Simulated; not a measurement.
## Electronic structure of TiHgS$_{3}$ in real space

```yaml
crystal:
  lattice:
    - [3.42115, 0.00000, 0.00000]
    - [0.00000, 13.73928, 0.00000]
    - [0.00000, 0.00000, 7.70668]
  atoms:
    - { symbol: Ti, position: [0.00000, 0.74132, 0.25000] }
    - { symbol: Ti, position: [0.50000, 0.24132, 0.25000] }
    - { symbol: Ti, position: [0.00000, 0.25868, 0.75000] }
    - { symbol: Ti, position: [0.50000, 0.75868, 0.75000] }
    - { symbol: Hg, position: [0.00000, 0.00000, 0.50000] }
    - { symbol: Hg, position: [0.50000, 0.50000, 0.50000] }
    - { symbol: Hg, position: [0.00000, 0.00000, 0.00000] }
    - { symbol: Hg, position: [0.50000, 0.50000, 0.00000] }
    - { symbol: S, position: [0.00000, 0.10577, 0.25000] }
    - { symbol: S, position: [0.50000, 0.60577, 0.25000] }
    - { symbol: S, position: [0.00000, 0.89423, 0.75000] }
    - { symbol: S, position: [0.50000, 0.39423, 0.75000] }
    - { symbol: S, position: [0.00000, 0.67465, 0.56898] }
    - { symbol: S, position: [0.50000, 0.17465, 0.56898] }
    - { symbol: S, position: [0.00000, 0.32535, 0.43102] }
    - { symbol: S, position: [0.50000, 0.82535, 0.43102] }
    - { symbol: S, position: [0.00000, 0.67465, 0.93102] }
    - { symbol: S, position: [0.50000, 0.17465, 0.93102] }
    - { symbol: S, position: [0.00000, 0.32535, 0.06898] }
    - { symbol: S, position: [0.50000, 0.82535, 0.06898] }
```

Space group Cmcm; a cell that goes back to a database of computed crystals (as listed there, or changed since), not necessarily the ambient phase; started from the NaFeF3-63 prototype, which need not be the ambient phase; computed without spin polarisation.

Computed with DFT, PBEsol, plane waves, PAW.

Core electrons are frozen (PAW), and the valence fields are smoothed inside the atomic spheres.

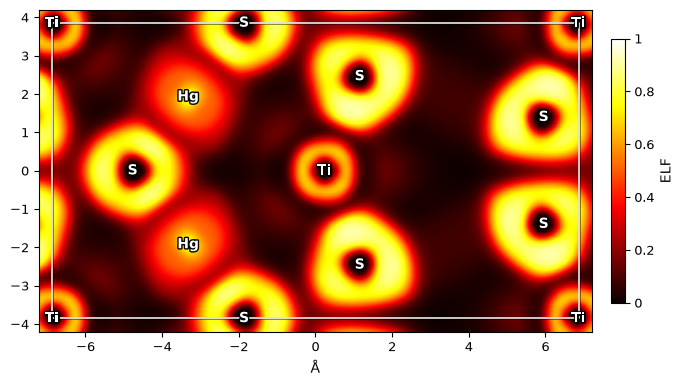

Figure 1. Electron localisation function on the (100) plane of the conventional cell.

### What do the fields say about this system?

- Atoms in the plane: Ti, Hg and S.
- Hg–S (2.41 Å): the ELF peaks at about 0.85 in the valence shell of S, 0.8 Å from its nucleus, and is about 0.40 at the midpoint.
- Ti–S (2.62 Å): the ELF peaks at about 0.90 in the valence shell of S, 0.9 Å from its nucleus, and is about 0.55 at the midpoint.
- The features right at Ti and Hg lie inside the PAW spheres, where the map follows smoothed inner orbitals and isn't to be read closely.

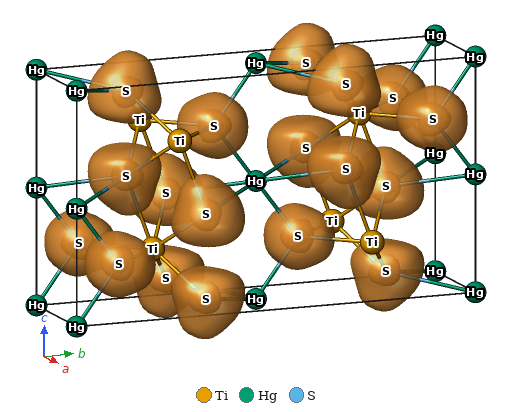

Figure 2. Isosurface of the electron localisation function at 0.65 (orange), seen slightly off an axis. Core shells and regions of very low density are left out. Sticks mark near contacts.

### Identify the bonds, lone pairs and shells in this picture.

The surface consists of twelve regions wrapped around S (the valence shell of each), counted in one cell of 20 atoms. Regions shared between cells count once. Profiles from the grid: Ti–S (2.49 Å): the ELF peaks at about 0.90 in the valence shell of S, 0.8 Å from its nucleus, and is about 0.55 at the midpoint.

Time and hardware: the PBEsol relaxation behind this (10 atoms in its input) took 84 s (wall time) on 4 threads of Arm Neoverse V1, with a peak memory of 0.98 GiB. The command was `dft run input.yaml --threads 4 --pin off --max-ram 4608MiB --backend cpu --events-out ev --progress --plain --runs-dir out`. The host was shared, and the program was a development build.
